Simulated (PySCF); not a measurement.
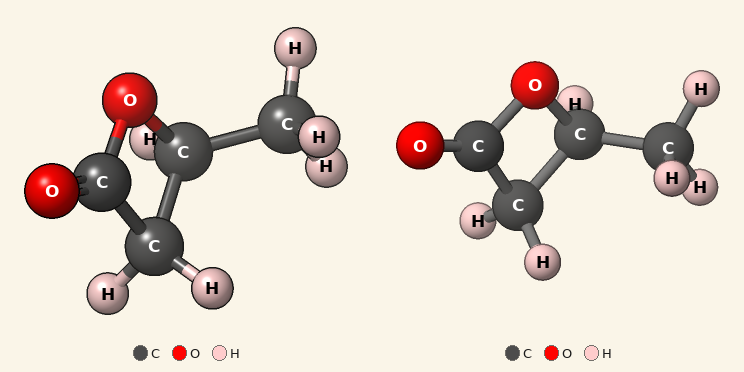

The same structure drawn twice, from different directions.

The computed structure is the end point of a PBE0-D3(BJ)/def2-SVP optimisation. No frequency run is at hand to confirm it as a minimum.

What is the molecular formula?

C4H6O2, 12 atoms: 4 carbon, 6 hydrogen and 2 oxygen.

Name some functional groups or characteristic bonds that it holds.

Among them: ester.

Count the bonded pairs by element.

6 C–H, 3 C–C, 3 C–O.

Does it have rings?

Independent rings (smallest set): 1 of 4 members.

What is its SMILES?

C[C@H]1CC(=O)O1

The parts below concern this one geometry. Atoms keep their numbers from picture to picture.

## Geometry

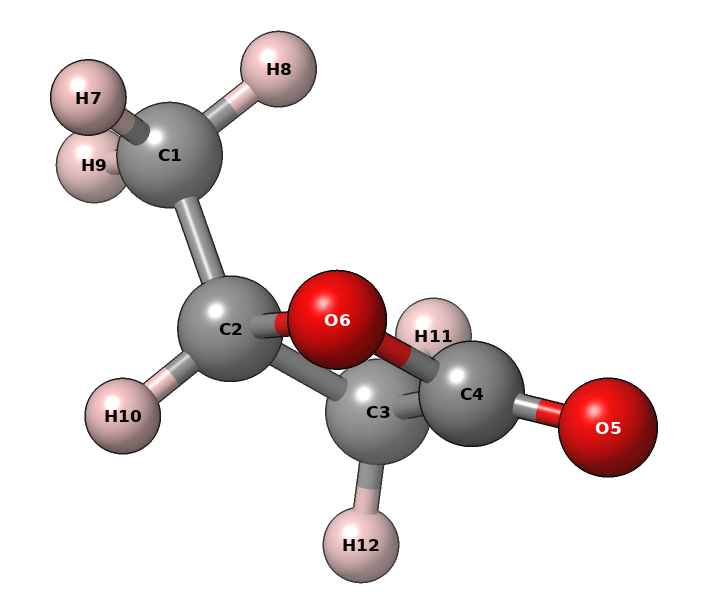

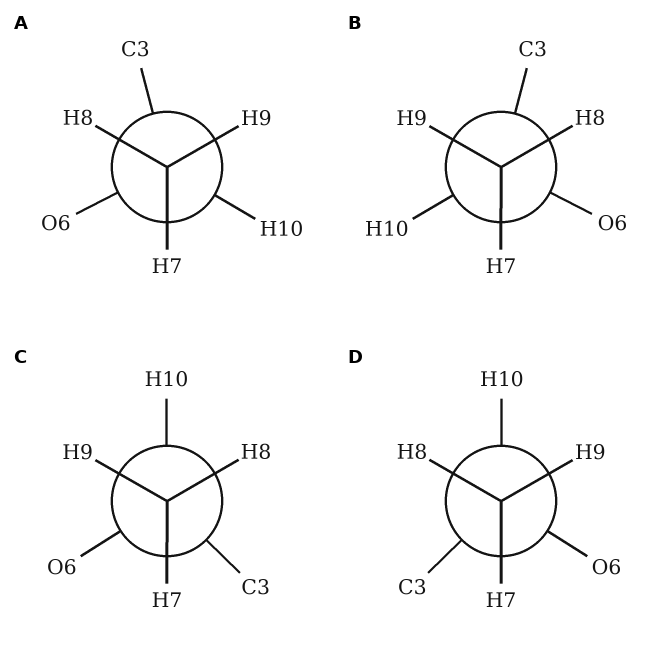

Depth is shown by fading: the farther an atom, the more it takes the colour of the background. Bonds that would overlap in a projection are set slightly apart. No frequency run is at hand to confirm it as a minimum.

Which Newman projection shows the view along C1–C2, with C1 in front?

B. The torsion angle H7–C1–C2–O6 is −63°, synclinal (gauche).

## Bond orders

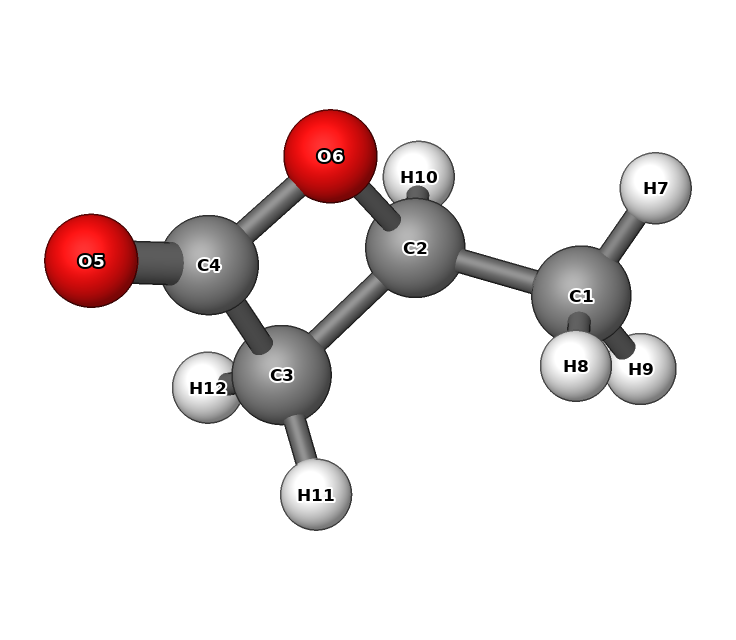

The thickness of each stick grows with its Mayer bond order. No frequency run is at hand to confirm it as a minimum. Level of theory: PBE0/pcSseg-1 (PySCF 2.14.0).

Which bond has the highest Mayer bond order?

C4–O5, 2.07, at a length of 1.186 Å.

List the Mayer bond orders of C1–C2, C1–H7, C1–H8, C1–H9, C2–C3, C2–O6, C2–H10, C3–C4, C3–H11, C3–H12, C4–O5, C4–O6.

| bond | Mayer order | length (Å) |
| --- | --- | --- |
| C1–C2 | 1.04 | 1.503 |
| C1–H7 | 0.96 | 1.100 |
| C1–H8 | 0.95 | 1.101 |
| C1–H9 | 0.95 | 1.101 |
| C2–C3 | 1.00 | 1.533 |
| C2–O6 | 0.87 | 1.457 |
| C2–H10 | 0.94 | 1.102 |
| C3–C4 | 0.99 | 1.519 |
| C3–H11 | 0.93 | 1.099 |
| C3–H12 | 0.93 | 1.098 |
| C4–O5 | 2.07 | 1.186 |
| C4–O6 | 1.08 | 1.358 |

## NMR shielding

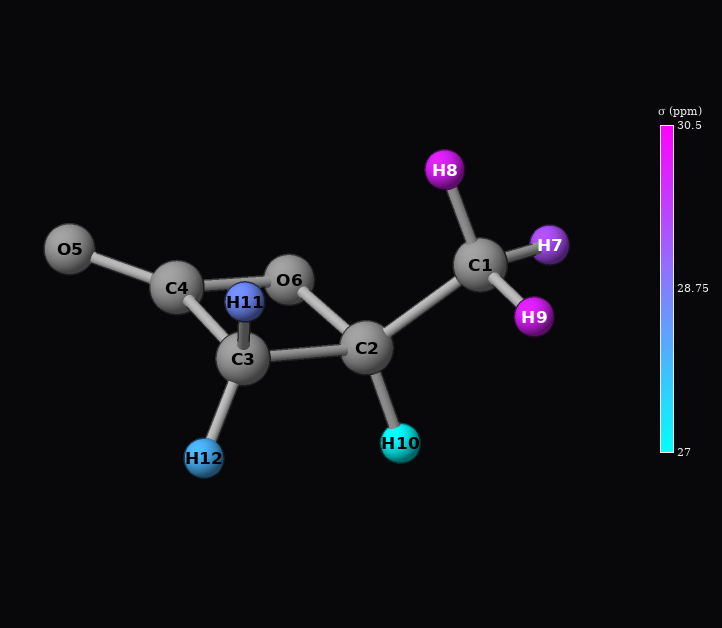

Atoms are coloured by their isotropic NMR shieldings (H only, the others grey). No frequency run is at hand to confirm it as a minimum. Properties computed with GIAO PBE0/pcSseg-1 NMR shielding, non-relativistic, gas phase (PySCF 2.14.0).

List the isotropic NMR shieldings of the H atoms.

```tsv
atom	σ (ppm)
H7	29.41
H8	30.06
H9	30.05
H10	27.06
H11	28.56
H12	28.04
```

## Electronic properties

No frequency run is at hand to confirm it as a minimum. Method: CAM-B3LYP/def2-SVPD, gas phase (PySCF 2.14.0). Excitations: vertical, linear response.

What does the calculation give?

- dipole moment: 4.70 D
- HOMO energy (Kohn–Sham orbital): −9.68 eV
- LUMO energy (Kohn–Sham orbital): 1.05 eV
- HOMO–LUMO gap: 10.73 eV
- mean static polarisability: 52.6 bohr³
- lowest vertical singlet excitation: 5.98 eV
- its oscillator strength: 0.000
- brightest of the 10 lowest singlets: 8.09 eV
- its oscillator strength: 0.11

Wall-clock times with 12 atoms in the input: PBE0/pcSseg-1 NMR shielding, 9.8 s; PBE0-D3(BJ)/def2-SVP geometry optimisation, 34 s; TDDFT CAM-B3LYP/def2-SVPD, 80 s. They ran on one thread (processor not recorded). This isn't a like-for-like benchmark.
